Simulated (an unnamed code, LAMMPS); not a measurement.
# Elastic response of glassy 63SiO2-14B2O3-11Na2O-11CaO (mol %) (111 atoms), part 2 of 4

How stiff is glassy 63SiO2-14B2O3-11Na2O-11CaO (mol %) (111 atoms), and how do its levels respond to strain?

unnamed code; Kohn-Sham DFT, PBE, PAW (set soft_2), plane waves.

The cell: 22 Si, 10 B, 8 Na, 4 Ca and 67 O. The quench rate of 30 K/ps is orders of magnitude faster than experiment. The network of bonds at the start is that of the classical potential that made the cell. Sampling is at Γ alone.

So far. Step 2 (Single point at the start): The r.m.s. force at the start is 1.0 eV/Å.

## 3. Cell and atoms relaxed

Cell and atoms are freed together, to release stress as well as forces.

Contents of input.yaml:

```yaml
crystal:
  lattice:
    - [11.31115, 0.0, 0.0]
    - [0.0, 11.31115, 0.0]
    - [0.0, 0.0, 11.31115]
  atoms:
    [... the 111 atom lines of step 2 ...]
kpoints:
  mp_grid: { grid: [1, 1, 1] }
hamiltonian:
  xc: pbe
scf:
  occupations: { method: gaussian, width: 0.025 }
output:
  forces: true
relax:
  f_tol: 0.05
  max_steps: 150
  cell: {}
```

Launch:

```console
$ dft run input.yaml --threads 4 --pin off --max-ram 8192MiB --backend cpu --events-out ev --progress --plain --runs-dir out
```

Numbers of over 12 decimals in the logs are rounded to 6 here.

Log:

```text
[...]
Crystal: 111 atoms, lattice volume = 1447.172 Å³
Basis set: ecut = 420 eV, 28353 PW (Γ), exchange–correlation on 160×160×160 points (8 copies of the dense FFT grid, shifted against one another)
Bands: 427, of which v1, the nominal top of the filled ones, is band 316 counted from 1 (315 counted from 0)
Symmetry: 1 space group operations
[...]
k-points: 1
[...]
SCF iter   1: F=—  HF=-72833.449940 eV  |F-HF|=—  |Δ(HF+E_count)|=         —  Δρ=2.33e-3  dr2=1.04e-1  ethr=1.77e-3  ⟨swp⟩=7.0  Hψ=2068  notcnv=0  defer=86
[...]
SCF iter   9: F=—  HF=-72833.448769 eV  |F-HF|=—  |Δ(HF+E_count)|=   1.75e-8  Δρ=3.03e-6  dr2=1.63e-7  ethr=2.90e-10  ⟨swp⟩=2.0  Hψ=553  notcnv=0  defer=104
SCF iter  10: F=-72833.448769 eV  HF=-72833.448769 eV  |F-HF|=1.98e-8  |Δ(HF+E_count)|=   1.32e-7  Δρ=2.08e-6  dr2=5.58e-8  ethr=1.58e-11  ⟨swp⟩=4.0  Hψ=1269  notcnv=0
SCF 1 converged in 10 iterations: F = -72833.448769 eV  dr2 = 5.58e-8
[...]
relax step   1: F+E_penalty+E_count = -72833.44876894 eV  Δ(F+E_penalty+E_count) = +0.000e0 eV  max|allowed force component| = 3.675e0 eV/Å  Δτ_max = 0.0000 Å  P = +0.087 GPa  Ω = 1447.172 Å³  (10 SCF iters, dr2 threshold 1.00e-7 eV, accepted)
[... from here on, the SCF cycles and remarks between the steps are left out ...]
relax step   2: F+E_penalty+E_count = -72838.17474995 eV  Δ(F+E_penalty+E_count) = -4.726e0 eV  max|allowed force component| = 2.139e0 eV/Å  Δτ_max = 0.1949 Å  P = +0.283 GPa  Ω = 1441.790 Å³  energy of the carried Pulay correction = +1.805e-2 eV  (8 SCF iters, dr2 threshold 1.11e-5 eV, accepted)
relax step   3: F+E_penalty+E_count = -72840.82210089 eV  Δ(F+E_penalty+E_count) = -2.647e0 eV  max|allowed force component| = 8.322e-1 eV/Å  Δτ_max = 0.1949 Å  P = +0.281 GPa  Ω = 1444.941 Å³  energy of the carried Pulay correction = +7.476e-3 eV  (8 SCF iters, dr2 threshold 1.11e-5 eV, accepted)
relax step   4: F+E_penalty+E_count = -72841.63227674 eV  Δ(F+E_penalty+E_count) = -8.102e-1 eV  max|allowed force component| = 9.381e-1 eV/Å  Δτ_max = 0.1944 Å  P = -0.166 GPa  Ω = 1456.801 Å³  energy of the carried Pulay correction = -3.213e-2 eV  (7 SCF iters, dr2 threshold 1.11e-5 eV, accepted)
relax step   5: F+E_penalty+E_count = -72842.06232065 eV  Δ(F+E_penalty+E_count) = -4.300e-1 eV  max|allowed force component| = 9.049e-1 eV/Å  Δτ_max = 0.1945 Å  P = -0.313 GPa  Ω = 1463.920 Å³  energy of the carried Pulay correction = -5.574e-2 eV  (7 SCF iters, dr2 threshold 1.11e-5 eV, accepted)
relax step   6: F+E_penalty+E_count = -72842.49211799 eV  Δ(F+E_penalty+E_count) = -4.298e-1 eV  max|allowed force component| = 5.959e-1 eV/Å  Δτ_max = 0.2000 Å  P = -0.130 GPa  Ω = 1464.695 Å³  energy of the carried Pulay correction = -5.830e-2 eV  (7 SCF iters, dr2 threshold 1.11e-5 eV, accepted)
relax step   7: F+E_penalty+E_count = -72842.79649301 eV  Δ(F+E_penalty+E_count) = -3.044e-1 eV  max|allowed force component| = 3.475e-1 eV/Å  Δτ_max = 0.1949 Å  P = -0.063 GPa  Ω = 1466.227 Å³  energy of the carried Pulay correction = -6.337e-2 eV  (7 SCF iters, dr2 threshold 1.11e-5 eV, accepted)
relax step   8: F+E_penalty+E_count = -72842.98612165 eV  Δ(F+E_penalty+E_count) = -1.896e-1 eV  max|allowed force component| = 2.948e-1 eV/Å  Δτ_max = 0.1944 Å  P = -0.067 GPa  Ω = 1468.192 Å³  energy of the carried Pulay correction = -6.985e-2 eV  (7 SCF iters, dr2 threshold 7.55e-6 eV, accepted)
relax step   9: F+E_penalty+E_count = -72843.11930989 eV  Δ(F+E_penalty+E_count) = -1.332e-1 eV  max|allowed force component| = 2.774e-1 eV/Å  Δτ_max = 0.2000 Å  P = +0.011 GPa  Ω = 1467.285 Å³  energy of the carried Pulay correction = -6.686e-2 eV  (7 SCF iters, dr2 threshold 5.43e-6 eV, accepted)
relax step  10: F+E_penalty+E_count = -72843.24405591 eV  Δ(F+E_penalty+E_count) = -1.247e-1 eV  max|allowed force component| = 3.539e-1 eV/Å  Δτ_max = 0.2000 Å  P = +0.032 GPa  Ω = 1467.830 Å³  energy of the carried Pulay correction = -6.866e-2 eV  (8 SCF iters, dr2 threshold 4.81e-6 eV, accepted)
relax step  11: F+E_penalty+E_count = -72843.30239339 eV  Δ(F+E_penalty+E_count) = -5.834e-2 eV  max|allowed force component| = 5.281e-1 eV/Å  Δτ_max = 0.1913 Å  P = -0.279 GPa  Ω = 1472.287 Å³  energy of the carried Pulay correction = -8.334e-2 eV  (7 SCF iters, dr2 threshold 7.83e-6 eV, accepted)
relax step  12: F+E_penalty+E_count = -72843.36375356 eV  Δ(F+E_penalty+E_count) = -6.136e-2 eV  max|allowed force component| = 4.598e-1 eV/Å  Δτ_max = 0.0983 Å  P = -0.059 GPa  Ω = 1470.941 Å³  energy of the carried Pulay correction = -7.892e-2 eV  (7 SCF iters, dr2 threshold 1.11e-5 eV, accepted)
relax step  13: F+E_penalty+E_count = -72843.42778953 eV  Δ(F+E_penalty+E_count) = -6.404e-2 eV  max|allowed force component| = 2.398e-1 eV/Å  Δτ_max = 0.2000 Å  P = +0.027 GPa  Ω = 1469.345 Å³  energy of the carried Pulay correction = -7.366e-2 eV  (7 SCF iters, dr2 threshold 1.11e-5 eV, accepted)
[...]
relax step  18: F+E_penalty+E_count = -72843.50782483 eV  Δ(F+E_penalty+E_count) = -7.006e-4 eV  max|allowed force component| = 6.838e-2 eV/Å  Δτ_max = 0.0256 Å  P = -0.000 GPa  Ω = 1466.840 Å³  energy of the carried Pulay correction = -6.539e-2 eV  (6 SCF iters, dr2 threshold 2.30e-6 eV, accepted)
relax step  19: F+E_penalty+E_count = -72843.50279825 eV  Δ(F+E_penalty+E_count) = +5.027e-3 eV  max|allowed force component| = 7.949e-2 eV/Å  Δτ_max = 0.1339 Å  P = +0.006 GPa  Ω = 1468.120 Å³  energy of the carried Pulay correction = -6.962e-2 eV  (8 SCF iters, dr2 threshold 2.92e-7 eV, rejected (line search))
relax step  20: F+E_penalty+E_count = -72843.50841737 eV  Δ(F+E_penalty+E_count) = -5.925e-4 eV  max|allowed force component| = 9.479e-2 eV/Å  Δτ_max = 0.0648 Å  P = -0.010 GPa  Ω = 1467.618 Å³  energy of the carried Pulay correction = -6.796e-2 eV  (10 SCF iters, accepted)
relax step  21: F+E_penalty+E_count = -72843.50917470 eV  Δ(F+E_penalty+E_count) = -7.573e-4 eV  max|allowed force component| = 2.406e-2 eV/Å  Δτ_max = 0.0593 Å  P = -0.002 GPa  Ω = 1467.696 Å³  energy of the carried Pulay correction = -6.822e-2 eV  (7 SCF iters, dr2 threshold 5.62e-7 eV, accepted)
relax step  22: F+E_penalty+E_count = -72843.70404161 eV  Δ(F+E_penalty+E_count) = -1.949e-1 eV  max|allowed force component| = 2.318e-2 eV/Å  Δτ_max = 0.0000 Å  P = +0.203 GPa  Ω = 1467.696 Å³  stress off target by 6.55e-1 GPa  SCF on the basis re-selected at this cell (its energy is not comparable with the rows above)  (9 SCF iters)
relax step  23: F+E_penalty+E_count = -72843.65154274 eV  Δ(F+E_penalty+E_count) = +5.250e-2 eV  max|allowed force component| = 3.619e-1 eV/Å  Δτ_max = 0.1446 Å  P = -0.134 GPa  Ω = 1475.864 Å³  energy of the carried Pulay correction = -2.902e-2 eV  (8 SCF iters, dr2 threshold 1.07e-6 eV, rejected (line search))
relax step  24: F+E_penalty+E_count = -72843.71114847 eV  Δ(F+E_penalty+E_count) = -7.107e-3 eV  max|allowed force component| = 7.947e-2 eV/Å  Δτ_max = 0.0696 Å  P = -0.017 GPa  Ω = 1473.109 Å³  energy of the carried Pulay correction = -1.901e-2 eV  (12 SCF iters, accepted)
relax step  25: F+E_penalty+E_count = -72843.71192425 eV  Δ(F+E_penalty+E_count) = -7.758e-4 eV  max|allowed force component| = 5.308e-2 eV/Å  Δτ_max = 0.0258 Å  P = -0.016 GPa  Ω = 1473.231 Å³  energy of the carried Pulay correction = -1.949e-2 eV  (7 SCF iters, dr2 threshold 3.95e-7 eV, accepted)
relax step  26: F+E_penalty+E_count = -72843.70666184 eV  Δ(F+E_penalty+E_count) = +5.262e-3 eV  max|allowed force component| = 1.401e-1 eV/Å  Δτ_max = 0.0968 Å  P = +0.023 GPa  Ω = 1471.193 Å³  energy of the carried Pulay correction = -1.286e-2 eV  (9 SCF iters, dr2 threshold 1.76e-7 eV, rejected (line search))
relax step  27: F+E_penalty+E_count = -72843.71506482 eV  Δ(F+E_penalty+E_count) = -3.141e-3 eV  max|allowed force component| = 2.274e-2 eV/Å  Δτ_max = 0.0210 Å  P = -0.005 GPa  Ω = 1472.906 Å³  energy of the carried Pulay correction = -1.846e-2 eV  (11 SCF iters, accepted)
relax step  28: F+E_penalty+E_count = -72843.73774028 eV  Δ(F+E_penalty+E_count) = -2.268e-2 eV  max|allowed force component| = 2.346e-2 eV/Å  Δτ_max = 0.0000 Å  P = +0.022 GPa  Ω = 1472.906 Å³  stress off target by 8.31e-2 GPa  SCF on the basis re-selected at this cell (its energy is not comparable with the rows above)  (7 SCF iters)
relax step  29: F+E_penalty+E_count = -72843.72998068 eV  Δ(F+E_penalty+E_count) = +7.760e-3 eV  max|allowed force component| = 1.017e-1 eV/Å  Δτ_max = 0.0563 Å  P = +0.013 GPa  Ω = 1473.904 Å³  energy of the carried Pulay correction = -3.526e-3 eV  (10 SCF iters, dr2 threshold 1.73e-8 eV, rejected (line search))
relax step  30: F+E_penalty+E_count = -72843.73661619 eV  Δ(F+E_penalty+E_count) = +1.124e-3 eV  max|allowed force component| = 2.945e-2 eV/Å  Δτ_max = 0.0249 Å  P = +0.003 GPa  Ω = 1473.641 Å³  energy of the carried Pulay correction = -2.586e-3 eV  (10 SCF iters, accepted)
relax step  31: F+E_penalty+E_count = -72843.73429835 eV  Δ(F+E_penalty+E_count) = +2.318e-3 eV  max|allowed force component| = 2.943e-2 eV/Å  Δτ_max = 0.0000 Å  P = +0.004 GPa  Ω = 1473.641 Å³  stress off target by 1.53e-2 GPa  SCF on the basis re-selected at this cell (its energy is not comparable with the rows above)  (5 SCF iters)
basis re-selected at this cell: Δ(F+E_penalty+E_count) = +2.318e-3 eV, ΔP = +0.000 GPa vs the last step (what re-selecting the basis moved, of the pressure what is left beyond the Pulay correction that the steps carried, after the strain that the cell walked since its last selection, [...]
SCF converged after 5 iterations
Free energy (F): -72843.734298 eV
[...]
Internal energy: -72843.734298 eV  (E = F + TS)
E sigma→0 (E₀):  -72843.734298 eV
Fermi energy:    5.211249 eV
[...]
Σ components = -72843.734298   (vs F -72843.734298, Δ=0.00e0)
--- Forces (eV/Å), atoms counted from 1 ---
  atom   1  Si     0.00240051     0.00324936     0.00351500
  atom   2  Si     0.00051181    -0.00029109    -0.00375921
  atom   3  Si     0.00212705    -0.00487769     0.00075968
  atom   4  Si    -0.00028661    -0.00362916    -0.00040000
[...]
atom 111  O     -0.00348092     0.00204568     0.00302642
  max |Σ_I F_I| component: 4.17e-5 eV/Å
--- Stress (GPa, compression-positive) ---
        0.001854      -0.006720      -0.008743
       -0.006724       0.001908      -0.000006
       -0.008741      -0.000002       0.007724
  P = ⅓ Tr σ = 0.0038 GPa (0.038 kbar)
--- Relaxed structure (28 steps of the walk, 23 accepted, 3 SCFs on fresh bases) ---
  F+E_penalty+E_count = -72843.73429835 eV   max|allowed force component| = 2.943e-2 eV/Å   (the final SCF, on the basis selected at the relaxed cell)
  cell:  # Å, volume = 1473.6413 Å³
    - [11.148631, -0.090380, -0.301329]
    - [-0.090380, 11.263449, 0.282810]
    - [-0.301329, 0.282810, 11.751314]
  atoms:
    - { symbol: Si, position: [0.336990, 0.744787, 0.168668] }
    - { symbol: Si, position: [0.945429, 0.802610, 0.214897] }
    - { symbol: Si, position: [1.027946, 0.802062, 0.969903] }
    - { symbol: Si, position: [0.071617, 0.957597, 0.661114] }
[...]
- { symbol: O, position: [0.033303, 0.828335, 0.329290] }
```

The job ended after 5.7 min (4 threads of Intel Xeon Platinum 8488C (Sapphire Rapids), shared host; peak memory 2.2 GiB).

The relaxation converged after 28 steps, with a largest force component of 0.029 eV/Å.

## 4. Single point at the relaxed geometry

The electronic structure is read at the final geometry, in a run of its own.

Contents of input.yaml:

```yaml
crystal:
  lattice:
    - [11.14863, -0.09038, -0.30133]
    - [-0.09038, 11.26345, 0.28281]
    - [-0.30133, 0.28281, 11.75131]
  atoms:
    - { symbol: Si, position: [0.33699, 0.74479, 0.16867] }
    - { symbol: Si, position: [0.94543, 0.80261, 0.2149] }
    - { symbol: Si, position: [0.02795, 0.80206, 0.9699] }
    - { symbol: Si, position: [0.07162, 0.9576, 0.66111] }
    - { symbol: Si, position: [0.40421, 0.58, 0.79212] }
    - { symbol: Si, position: [0.51809, 0.84197, 0.3586] }
    [... 99 atom lines left out ...]
    - { symbol: O, position: [0.36165, 0.34807, 0.46842] }
    - { symbol: O, position: [0.04315, 0.94882, 0.95396] }
    - { symbol: O, position: [0.71399, 0.2738, 0.5205] }
    - { symbol: O, position: [0.35694, 0.88805, 0.88892] }
    - { symbol: O, position: [0.35094, 0.05287, 0.7607] }
    - { symbol: O, position: [0.0333, 0.82834, 0.32929] }
kpoints:
  mp_grid: { grid: [1, 1, 1] }
hamiltonian:
  xc: pbe
scf:
  occupations: { method: gaussian, width: 0.025 }
output:
  forces: true
  stress: true
  populations: true
  dos:
    method: { smearing: { sigma: 0.08 } }
    de: 0.1
    projected: { site_lists: { B: [B], Ca: [Ca], Na: [Na], O: [O], Si: [Si] } }
  eigenvalues: true
  write_density: true
  write_potential: true
  volumetric_format: npy
```

Log:

```text
[...]
Crystal: 111 atoms, lattice volume = 1473.641 Å³
Basis set: ecut = 420 eV, 28805 PW (Γ), exchange–correlation on 150×160×160 points (8 copies of the dense FFT grid, shifted against one another)
Bands: 427, of which v1, the nominal top of the filled ones, is band 316 counted from 1 (315 counted from 0)
Symmetry: 1 space group operations
[...]
k-points: 1
[...]
SCF iter   1: F=—  HF=-72843.735343 eV  |F-HF|=—  |Δ(HF+E_count)|=         —  Δρ=2.16e-3  dr2=9.77e-2  ethr=1.77e-3  ⟨swp⟩=7.0  Hψ=2066  notcnv=0  defer=75
[...]
SCF iter  10: F=-72843.734297 eV  HF=-72843.734297 eV  |F-HF|=8.21e-9  |Δ(HF+E_count)|=   3.43e-8  Δρ=1.31e-6  dr2=2.47e-8  ethr=1.58e-11  ⟨swp⟩=19.0  Hψ=3665  notcnv=0
SCF 1 converged in 10 iterations: F = -72843.734297 eV  dr2 = 2.47e-8
[...]
WARN: The input density's exchange-correlation potential varies sharply where the density is thin. Do not read a vacuum level from v_tot or v_xc, or from such a field of the output density. On a cell that repeats whose density bears no net charge and no dipole along the vacuum's axis use v_es (v_loc + v_h of the components); [...]
SCF converged after 10 iterations
Free energy (F): -72843.734297 eV
[...]
Internal energy: -72843.734297 eV  (E = F + TS)
E sigma→0 (E₀):  -72843.734297 eV
Fermi energy:    5.211303 eV
[...]
--- Forces (eV/Å), atoms counted from 1 ---
  atom   1  Si     0.00385688     0.00036777     0.00301447
  atom   2  Si     0.00057367    -0.00120169    -0.00556477
  atom   3  Si     0.00215621    -0.00292715     0.00276941
  atom   4  Si    -0.00281353    -0.00583042     0.00139411
  atom   5  Si    -0.00619227     0.00093093     0.00563718
  atom   6  Si     0.00578417    -0.00519849    -0.00857389
  atom   7  Si     0.00602335     0.00604151     0.00222154
  atom   8  Si    -0.00240704    -0.01339409     0.00348232
  atom   9  Si    -0.00112233     0.00242115     0.00024388
  atom  10  Si    -0.00188202    -0.00581711     0.00347767
  atom  11  Si    -0.00644872     0.00513644    -0.00134037
  atom  12  Si     0.00694753     0.00118466     0.00375398
  atom  13  Si     0.00722826    -0.01031171     0.00409515
  atom  14  Si    -0.00305824     0.00483390     0.01335031
[...]
atom 110  O      0.00208846     0.00195454    -0.00423327
  atom 111  O     -0.00206824     0.00216455     0.00428978
  max |Σ_I F_I| component: 7.89e-5 eV/Å
--- Stress (GPa, compression-positive) ---
        0.001757      -0.006879      -0.009080
       -0.006883       0.002488      -0.000503
       -0.009078      -0.000499       0.007035
  P = ⅓ Tr σ = 0.0038 GPa (0.038 kbar)
--- Band table (eV) ---
[...]
--- Löwdin populations: 111 sites ---
  site symbol       q [e]
     0     Si      2.2725
     1     Si      2.2707
     2     Si      2.3366
[...]
110      O      6.8106
  spilling = 0.011285 (of n_electrons = 632.000000)
```

Run time: 16 s. Hardware: 4 threads; peak memory 2.2 GiB; 62 s of CPU time.

The program notes that the exchange-correlation potential is rough where the density is thin.

Numbers from this run:

```yaml
free_energy: -72843.7343 eV
free_energy_per_atom: -656.2499 eV/atom
scf_cycles: 10
pressure: 0.00376 GPa
r_m_s_force_component: 0.00491 eV/Å
longest_force: 0.03763 eV/Å
fermi_energy: 5.211 eV
spacing_of_highest_filled_and_lowest_empty_level: 4.076 eV
spilling_of_the_projection: 0.01128
```

Löwdin charges by element (they lack the spilled electrons, 0.064 e an atom on average):

```
element  coordination  atoms  mean charge (e)  spread  least    most
      B           all     10            0.585  0.0398  0.531   0.649
     Ca           all      4             1.79  0.0039   1.78    1.79
     Na           all      8            0.827  0.0154  0.795   0.848
      O           all     67            -0.75   0.124  -1.02  -0.540
     Si           all     22             1.72  0.0506   1.62    1.78
```

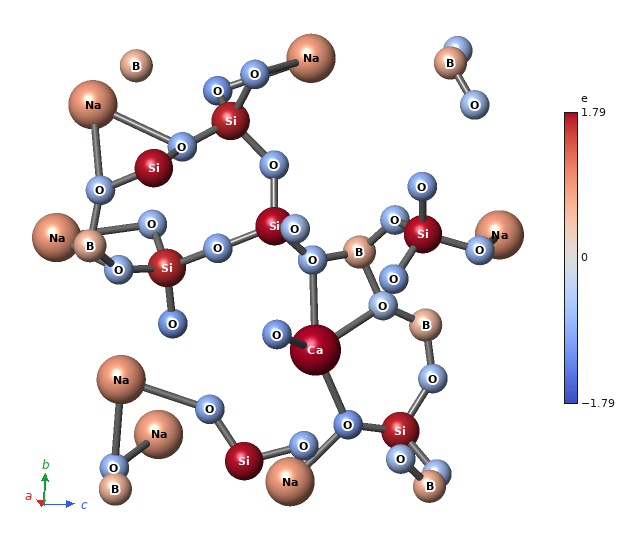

Atoms coloured by Löwdin charge. Drawn is a slice 4 Å thick, seen along the normal of the bc plane. Bonds to atoms that aren't drawn are left out.

States in the cell by windows of 1 eV, zero at the Fermi level; the larger projections on atomic orbitals stand beside the total:

```
from (eV)  to (eV)  total   O p  Si p
      -18      -17    5.3   0.1   0.6
      -17      -13    0.0   0.0   0.0
      -13      -12    1.9   1.3   0.0
      -12      -11   12.2   8.2   0.4
      -11      -10   15.4  10.5   0.9
      -10       -9   23.6  16.8   2.4
       -9       -8   33.2  24.7   4.8
       -8       -7   26.8  19.8   2.8
       -7       -6   37.9  29.8   2.6
       -6       -5   59.8  51.3   3.1
       -5       -4   73.8  67.7   1.9
       -4       -3   70.7  67.1   1.0
       -3       -2   46.1  43.9   0.7
       -2       -1    0.6   0.5   0.0
       -1        1    0.0   0.0   0.0
        1        2    0.5   0.0   0.0
        2        3    1.5   0.0   0.0
        3        4   13.7   1.2   1.0
        4        5   32.9   3.2   4.2
```

The curve was stored every 0.100 eV, coarse against its broadening of 0.08 eV, so these counts are rough.

Between -26 and -18 eV lie 201 more states.

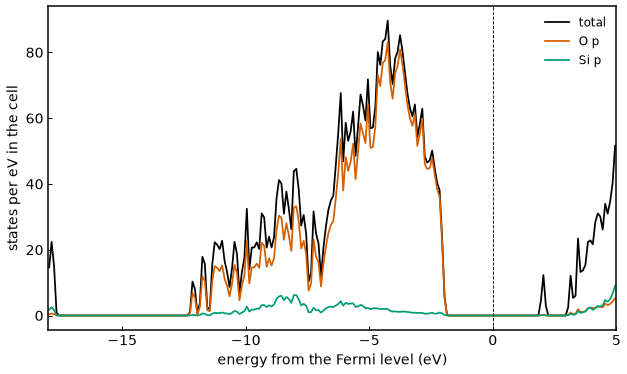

Total and projected density of states, with the broadening of the input.

The levels nearest the highest filled one (over half full), pooled over k-points and spins:

```
level less the highest filled one (eV)  occupation
                                -0.268           2
                                -0.231           2
                                -0.163           2
                                -0.120           2
                               -0.0775           2
                                     0           2
                                  4.08           0
                                  5.20           0
                                  5.48           0
                                  5.52           0
                                  5.69           0
                                  5.83           0
```

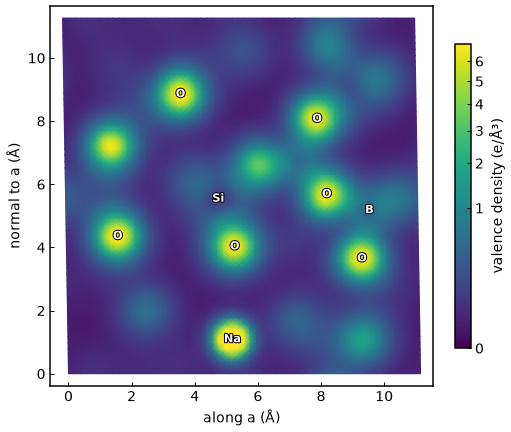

Valence density in the ab plane at fractional z = 0.251, with atoms of Si and B and Na and O within 0.2 Å of it. It is the smooth field of the valence electrons, not physical close to the nuclei. The map starts off the cell's origin, so that atoms lie inside it. The colour scale is stretched toward low values.

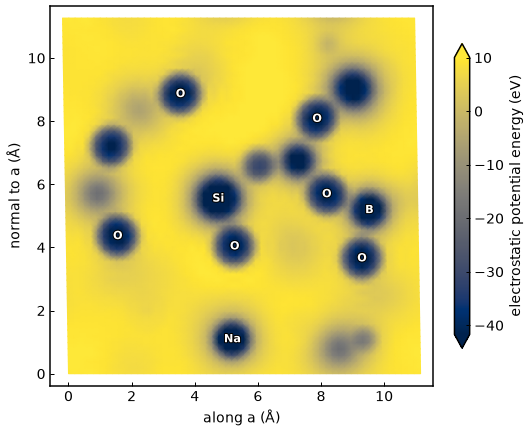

Electrostatic potential energy in the ab plane at fractional z = 0.251, with atoms of Si and B and Na and O within 0.2 Å of it. With pseudopotentials it is smooth inside the atoms' cores, unlike the true potential. The map starts off the cell's origin, so that atoms lie inside it.

The highest filled and lowest empty levels differ by 4.08 eV (at Γ alone); a semilocal functional tends to put such gaps too low. In a disordered cell it changes from sample to sample, and tail or defect levels can set it. Mean Löwdin charges: B +0.58, Ca +1.79, Na +0.83, O -0.75, Si +1.72 e (they miss 1.1 % of the electrons, so they add up to more than the cell's charge).

[end of part 2 of 4]

[Logs are printed without paths, hosts, clocks, repeated set-up lines and the standing remarks that a program may print on its own settings, such as how far it seeks lower states.]

[Hosts, paths, dates, database ids (printed as entryN), source tags and the programs' standing remarks are cut or masked in the printed files.]
